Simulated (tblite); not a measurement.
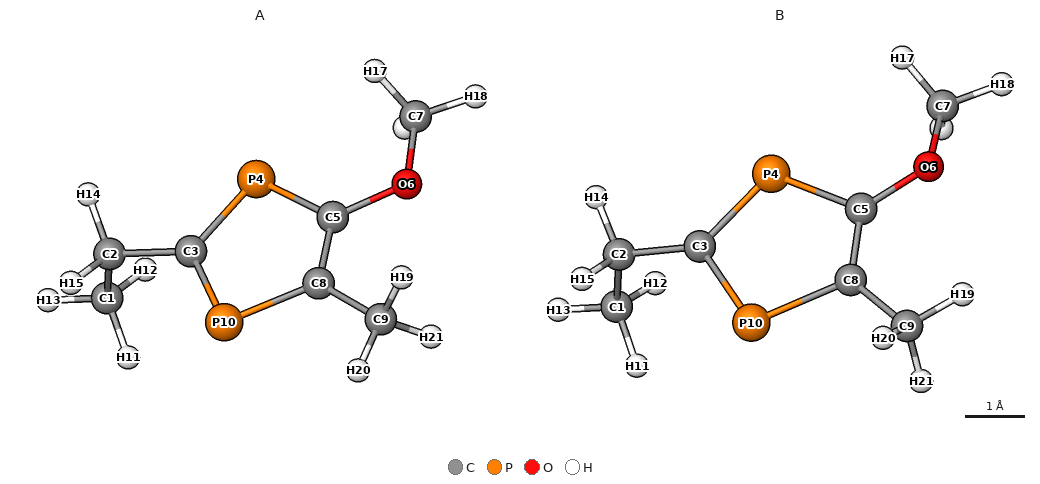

Two geometries of C7H11OP2 (charge −1), drawn at one scale. One is the start of a relaxation, the other its converged end. A ball-and-stick model, seen at a tilt.

All numbers below come from tblite 0.8.0, GFN2-xTB geometry optimisation, gas phase. 

### Which geometry has the lower energy?

Structure A is the relaxed one. Over 150 geometry steps the energy falls by 1.389 eV. The atom that moves furthest after the best rigid fit is an H atom (0.99 Å). Largest moves by element: H 0.99 Å, O 0.43 Å, C 0.29 Å, P 0.28 Å. Among the contacts that change: C–P 1.882 → 1.734 Å, C–P 1.900 → 1.759 Å, C–O 1.424 → 1.391 Å, C–C 1.344 → 1.375 Å. Bond angles that change, for instance: P–C–P 100.8° → 117.7°, C–P–C 108.8° → 93.5°, C–C–P 135.0° → 120.9°. Among other motions, torsion angles change about C–C by about 60°, C–O by about 20°.

Timing: the GFN2-xTB geometry optimisation behind this (21 atoms in its input) needed 1.2 s of wall time on one thread of Arm Neoverse V2, with a peak memory of 0.18 GiB. The host was shared with other jobs, which can slow a run.
